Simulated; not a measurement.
## Electronic structure of C2H3ClFN (SMILES CN=C(F)Cl) in real space

The calculation's input:

```
crystal:
  periodic: [false, false, false]
  atoms:
    - {symbol: C, position_ang: [-1.051688, 0.314709, 0.018055]}
    - {symbol: N, position_ang: [0.334903, 0.581390, -0.279020]}
    - {symbol: C, position_ang: [1.206390, -0.268195, -0.073835]}
    - {symbol: F, position_ang: [1.010681, -1.491450, 0.424998]}
    - {symbol: Cl, position_ang: [2.867495, -0.023917, -0.400857]}
    - {symbol: H, position_ang: [-1.403422, 1.068511, 0.725621]}
    - {symbol: H, position_ang: [-1.241333, -0.680223, 0.428265]}
    - {symbol: H, position_ang: [-1.630925, 0.442074, -0.898925]}
basis:
  gaussian: {orbitals: def2-TZVPP}
hamiltonian: {xc: pbe0, dispersion: d4}
output: {orbitals: {seedname: orbitals}}
```

Run with:

```sh
dft run in.yaml --threads 2 --pin off --events-out ev --progress --plain --max-ram 4352MiB
```

Geometry: PBE0-D4/def2-TZVP.

These are results of RKS PBE0-D4/def2-TZVPP, not measurements.

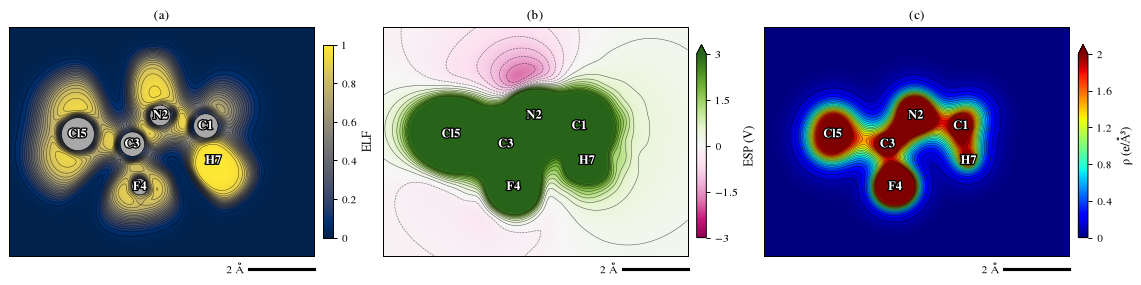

Figure 1. (a) ELF; (b) electrostatic potential; (c) electron density on the plane of atoms N2, C3 and Cl5. Grey discs cover the atomic cores in the ELF map.

Question: Interpret the plot.

Answer: The section cuts through C, N, F, Cl and H sites.
C–N (1.23 Å): ρ at the midpoint is about 3.1 e/Å³; the ELF peaks at about 0.90 between the atoms (a multiple bond).
C–F (1.34 Å): ρ at the midpoint is about 2.4 e/Å³; the ELF peaks at about 0.80 between the atoms; a shared but strongly polarised pair.
C–Cl (1.71 Å): the density is about 1.6 e/Å³ at the midpoint; the ELF peaks at about 0.90 between the atoms: a shared electron pair.
C–H (1.09 Å): ρ at the midpoint is about 2 e/Å³; the ELF climbs to about 1 towards the hydrogen, as it does in any bond to H; a covalent bond by its length.
The ELF also peaks beside F4, Cl5 and N2, away from the bonds: lone-pair regions.
In this plane, outside the dense part of the molecule, the potential is most negative (−1.8 V) near N2.

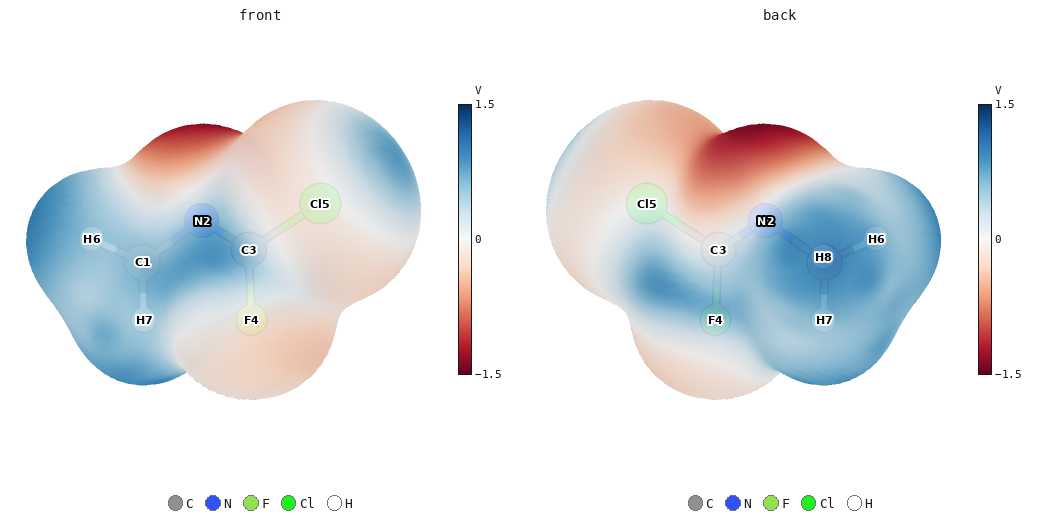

Figure 2. The molecular electrostatic potential painted on the density surface at 0.002 e/bohr³, seen from the front and from behind; red is negative and blue positive.

Question: Where is the surface potential most negative and most positive?

Answer: The most negative region (about −1.4 V) lies over N2, the most positive (about +1.0 V) over H6, H7 and H8. Cl5 shows a σ-hole: about +0.9 V at the tip opposite its bond, against about −0.2 V on its flanks. N2 is a likely acceptor of a hydrogen bond.

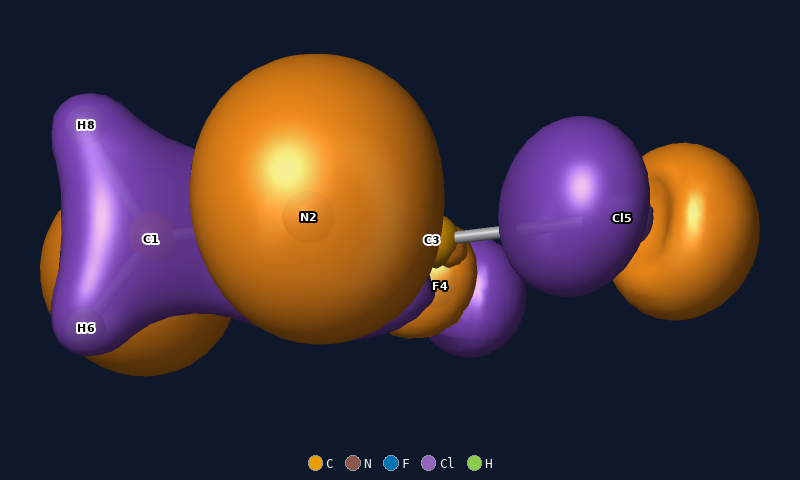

Figure 3. The HOMO at ±0.1 Å⁻³ᐟ² (orange and purple are the two phases), seen from one side.

Question: What is the character of this orbital?

Answer: Its weight (Hirshfeld) is mainly on N2 (about 60 %), C1 (about 10 %), Cl5 (about 10 %), C3 (about 10 %) and H7 (about 5 %). Its energy is −8.38 eV.

A run of the PBE0-D4/def2-TZVPP single point behind this (8 atoms in its input) took 3.3 s on 2 threads of Arm Neoverse V1. The host was shared, so the time is rough. The program was a development build.
